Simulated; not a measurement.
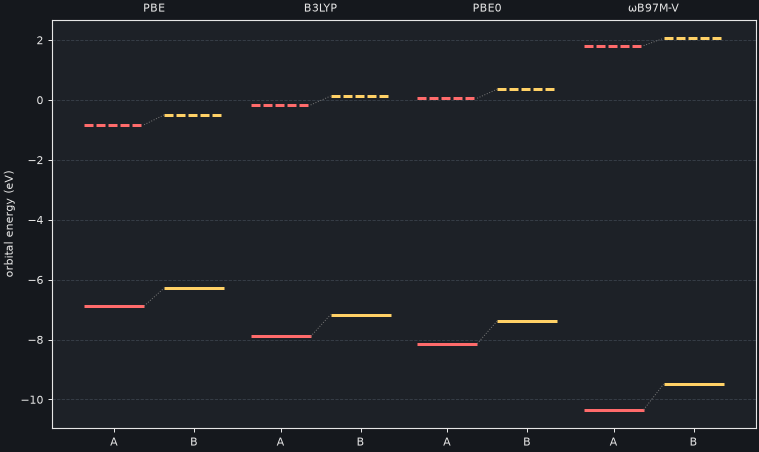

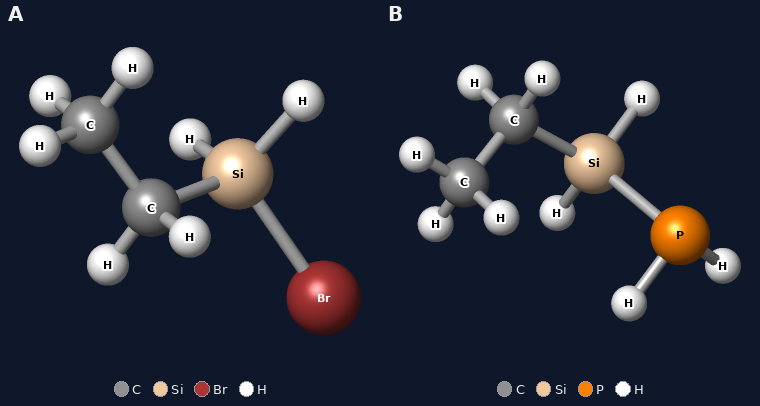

One change: A, C₂H₇BrSi (SMILES CC[SiH2]Br), becomes B, C₂H₉PSi (SMILES CC[SiH2]P). Br on Si is replaced by PH₂. HOMO (solid) and LUMO (dashed) computed in def2-TZVPP at PBE0-D4/def2-TZVP geometries, both minima by their frequencies, gas phase. Empty levels above zero depend strongly on the basis.

What does the change do to HOMO and LUMO?

PBE: the HOMO rises by 0.60 eV, the LUMO rises by 0.33 eV, and the separation goes from 6.05 to 5.78 eV. B3LYP: the HOMO rises by 0.73 eV, the LUMO rises by 0.30 eV, and the separation goes from 7.73 to 7.30 eV. PBE0: the HOMO rises by 0.75 eV, the LUMO rises by 0.30 eV, and the separation goes from 8.19 to 7.74 eV. ωB97M-V: the HOMO rises by 0.85 eV, the LUMO rises by 0.24 eV, and the separation goes from 12.15 to 11.54 eV.

Do the functionals agree on the effect?

They agree on the direction for both levels; the HOMO shift lies between 0.60 and 0.85 eV and the LUMO shift between 0.24 and 0.33 eV, while the separations themselves differ by up to 6.1 eV between functionals.

Caveats: one conformer of each flexible molecule.
